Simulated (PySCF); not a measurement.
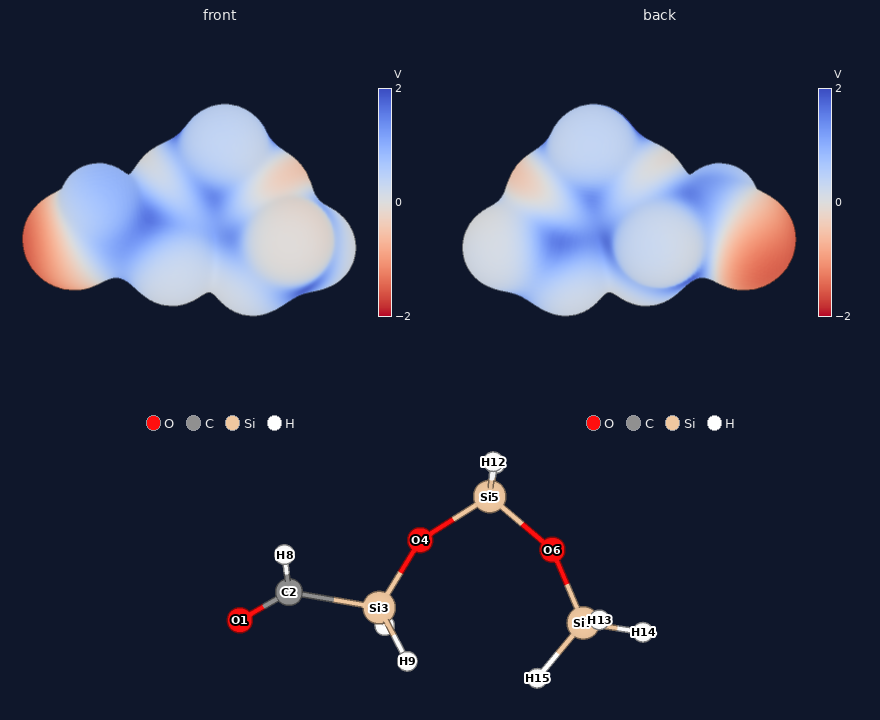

CH$_{8}$O$_{3}$Si$_{3}$ (SMILES O=C[SiH2]O[SiH2]O[SiH3]). The electrostatic potential painted on the density surface at 0.002 e/bohr³, seen from the front and from behind; red is negative and blue positive. The bare structure is drawn below in the same view.

Geometry: GFN2-xTB, MD frame at 250 fs, 300 K.

Method: PySCF 2.14.0, PBE0/pcSseg-1, SCF density, gas phase, non-relativistic.

```tsv
atom	x (Å)	y (Å)	z (Å)
O	-4.5924	-0.0755	-0.1475
C	-3.5248	0.3567	0.1267
Si	-1.8343	-0.2632	-0.6162
O	-0.8212	0.9544	-0.5499
Si	0.6823	1.6173	-0.4904
O	1.7706	0.3978	-0.2988
Si	2.1770	-1.1154	0.0060
H	-3.4587	1.1634	0.8879
H	-1.3853	-1.3372	0.3621
H	-1.8617	-0.7349	-2.0543
H	0.8124	2.1578	-1.8472
H	0.9272	2.3824	0.7761
H	2.5878	-1.0005	1.4538
H	3.2715	-1.5409	-0.9623
H	1.1017	-2.0780	-0.0477
```

### Describe the electrostatic potential map.

The most negative region (about −1.5 V) lies over O1, the most positive (about +1.8 V) over Si5. O1 is a likely acceptor of a hydrogen bond.

### What dipole moment does the calculation give?

Its dipole moment is 2.28 D.

The PBE0/pcSseg-1 NMR shielding run behind this (15 atoms in its input) took 49 s of wall time on one thread of Arm Neoverse N1, with a peak memory of 0.81 GiB. The host was shared, so the time is rough.
